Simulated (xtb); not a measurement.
# GFN1-xTB run of CH5BGeO (SMILES [BH2][GeH2][CH]=O)

Aim: the vertical singlet–triplet gap of CH5BGeO at GFN1-xTB, from 2 runs. 

The results are computed with xtb 6.7.1.

19 further runs of the same task are left out: 19 set aside as unsound or not needed.

**1. The system as given**

CH5BGeO has 9 atoms, charge 0, and is taken as a singlet. SMILES: `[BH2][GeH2][CH]=O`. Geometry: relaxed at PBE0-D4/def2-TZVP. This is one conformer, not always the lowest.

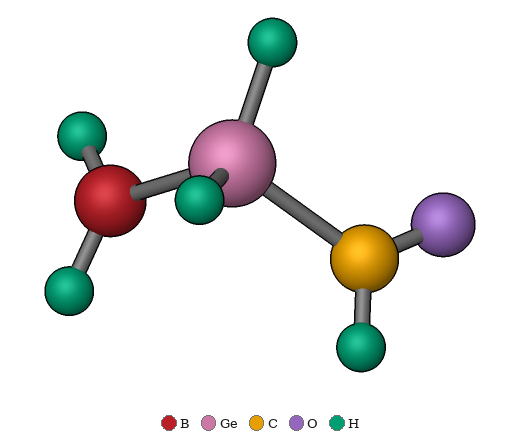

The structure, seen from a chosen angle (boron red, germanium pink, carbon amber, oxygen purple, hydrogen teal).

**2. Energy and gradient at GFN1-xTB**

.CHRG

```
0
```

.UHF

```
0
```

start.xyz

```xyz
9
start
B     -0.96150     1.34680    -0.43130
Ge     0.73910     0.23360    -0.15730
C      0.13690    -1.56710     0.54000
O      0.05450    -2.54270    -0.14760
H     -1.35420     1.63180    -1.52110
H     -1.60530     1.67690     0.51900
H      1.61950     0.81870     0.96560
H      1.59050    -0.02750    -1.40680
H     -0.13080    -1.61680     1.62220
```

Started as:

```console
$ xtb start.xyz --grad --json --gfn 1 > run.log 2> xtb.err
```

The log of the run:

```text
* xtb version 6.7.1
[...]
          :  # basis functions                  32          :
[...]
          :  # electrons                        22          :
[...]
          :  Hamiltonian                  GFN1-xTB          :
[...]
          :  net charge                          0          :
          :  unpaired electrons                  0          :
[...]
   *** convergence criteria satisfied after 12 iterations ***
[...]
         ::                     SUMMARY                     ::
         :::::::::::::::::::::::::::::::::::::::::::::::::::::
         :: total energy             -12.480719732867 Eh    ::
         :: gradient norm              0.028165449095 Eh/a0 ::
         :: HOMO-LUMO gap              1.918101775789 eV    ::
         ::.................................................::
         :: SCC energy               -12.582563960332 Eh    ::
         :: -> electrostatic           0.052530204060 Eh    ::
         :: repulsion energy           0.104321685132 Eh    ::
         :: dispersion energy         -0.002477457666 Eh    ::
         :: halogen bond corr.         0.000000000000 Eh    ::
         :: add. restraining           0.000000000000 Eh    ::
         :: total charge              -0.000000000000 e     ::
         :::::::::::::::::::::::::::::::::::::::::::::::::::::
[...]
        11        2.0000           -0.4269592             -11.6182 (HOMO)
        12                         -0.3564703              -9.7001 (LUMO)
[...]
     #   Z sym  total        # sym  WBO       # sym  WBO       # sym  WBO
 ---------------------------------------------------------------------------
     1   5 B    3.067 --     2 Ge   1.063     5 H    0.900     6 H    0.898
     2  32 Ge   4.099 --     1 B    1.063     8 H    0.905     7 H    0.902
                             3 C    0.839     4 O    0.172
     3   6 C    3.748 --     4 O    1.874     9 H    0.919     2 Ge   0.839
     4   8 O    2.143 --     3 C    1.874     2 Ge   0.172
     5   1 H    1.000 --     1 B    0.900
     6   1 H    1.000 --     1 B    0.898
     7   1 H    0.996 --     2 Ge   0.902
     8   1 H    0.997 --     2 Ge   0.905
     9   1 H    1.017 --     3 C    0.919
 ---------------------------------------------------------------------------
[...]
          | TOTAL ENERGY              -12.480719732867 Eh   |
          | GRADIENT NORM               0.028165449095 Eh/α |
          | HOMO-LUMO GAP               1.918101775789 eV   |
           -------------------------------------------------
[...]
```

Standard error:

```text
normal termination of xtb
```

Wall time 0.029 s (1 thread of Intel Xeon Platinum 8488C (Sapphire Rapids), shared host).

**3. The triplet, same level**

xtb.inp

```
$chrg 0
$spin 2
$end
```

coord

```
$coord
     -1.816971668828      2.545083144646     -0.815038877551  b
      1.396696578711      0.441440022713     -0.297253919404  ge
      0.258703506461     -2.961389809901      1.020452107298  c
      0.102990073792     -4.805006617086     -0.278923575995  o
     -2.559067117968      3.083655090164     -2.874462408168  h
     -3.033577347862      3.168881738385      0.980767858681  h
      3.060411458831      1.547118778231      1.824719545939  h
      3.005609401217     -0.051967468427     -2.658466712124  h
     -0.247176177101     -3.055309198295      3.065513719368  h
$end
```

Started as:

```console
$ xtb coord -I xtb.inp --json --gfn 1 --grad > out.txt 2> xtb.err
```

The log of the run:

```text
* xtb version 6.7.1
[...]
          :  # basis functions                  32          :
[...]
          :  # electrons                        22          :
[...]
          :  Hamiltonian                  GFN1-xTB          :
[...]
          :  net charge                          0          :
          :  unpaired electrons                  2          :
[...]
   *** convergence criteria satisfied after 13 iterations ***
[...]
         ::                     SUMMARY                     ::
         :::::::::::::::::::::::::::::::::::::::::::::::::::::
         :: total energy             -12.396395988728 Eh    ::
         :: gradient norm              0.038812190216 Eh/a0 ::
         :: HOMO-LUMO gap              0.646400430149 eV    ::
         ::.................................................::
         :: SCC energy               -12.498240216190 Eh    ::
         :: -> electrostatic           0.043850428391 Eh    ::
         :: repulsion energy           0.104321685129 Eh    ::
         :: dispersion energy         -0.002477457666 Eh    ::
         :: halogen bond corr.         0.000000000000 Eh    ::
         :: add. restraining           0.000000000000 Eh    ::
         :: total charge               0.000000000000 e     ::
         :::::::::::::::::::::::::::::::::::::::::::::::::::::
[...]
        12        1.0000           -0.3321819              -9.0391 (HOMO)
        13        0.0000           -0.3084271              -8.3927 (LUMO)
[...]
     #   Z sym  total        # sym  WBO       # sym  WBO       # sym  WBO
 ---------------------------------------------------------------------------
     1   5 b    3.277 --     2 ge   1.061     6 h    0.879     5 h    0.877
                             3 c    0.215     4 o    0.165
     2  32 ge   4.019 --     1 b    1.061     8 h    0.915     7 h    0.911
                             3 c    0.755     4 o    0.158
     3   6 c    3.762 --     4 o    1.827     9 h    0.909     2 ge   0.755
                             1 b    0.215
     4   8 o    2.205 --     3 c    1.827     1 b    0.165     2 ge   0.158
     5   1 h    1.000 --     1 b    0.877
     6   1 h    1.000 --     1 b    0.879
     7   1 h    0.995 --     2 ge   0.911
     8   1 h    0.996 --     2 ge   0.915
     9   1 h    1.004 --     3 c    0.909
 ---------------------------------------------------------------------------
[...]
          | TOTAL ENERGY              -12.396395988728 Eh   |
          | GRADIENT NORM               0.038812190216 Eh/α |
          | HOMO-LUMO GAP               0.646400430149 eV   |
           -------------------------------------------------
[...]
```

Standard error:

```text
normal termination of xtb
```

It took 0.029 s on 1 thread of Intel Xeon Platinum 8488C (Sapphire Rapids), shared host.

**4. What came out**

At GFN1-xTB:

| quantity | value |
| --- | --- |
| singlet: total energy | -12.48072 Eh |
| singlet: dipole moment | 3.13 D |
| singlet: HOMO energy | -11.62 eV |
| singlet: LUMO energy | -9.70 eV |
| singlet: HOMO–LUMO gap | 1.92 eV |
| singlet: dispersion energy | -6.50 kJ/mol |
| singlet: largest force on an atom | 0.956 eV/Å |
| triplet: total energy | -12.39640 Eh |
| triplet: dipole moment | 2.50 D |
| triplet: HOMO energy (partly filled) | -9.04 eV |
| triplet: LUMO energy | -8.39 eV |
| triplet: dispersion energy | -6.50 kJ/mol |
| triplet: largest force on an atom | 0.990 eV/Å |
| vertical energy of the triplet above the singlet | 2.295 eV |

In words: The method runs without spin polarisation, so open shells lack the exchange term that lowers high spin: such gaps come out too high and can have the wrong sign. The largest force (singlet) is 0.96 eV/Å: the shape isn't a stationary point for this species at this level. At this shape the triplet lies 2.29 eV (53 kcal/mol) above the singlet.
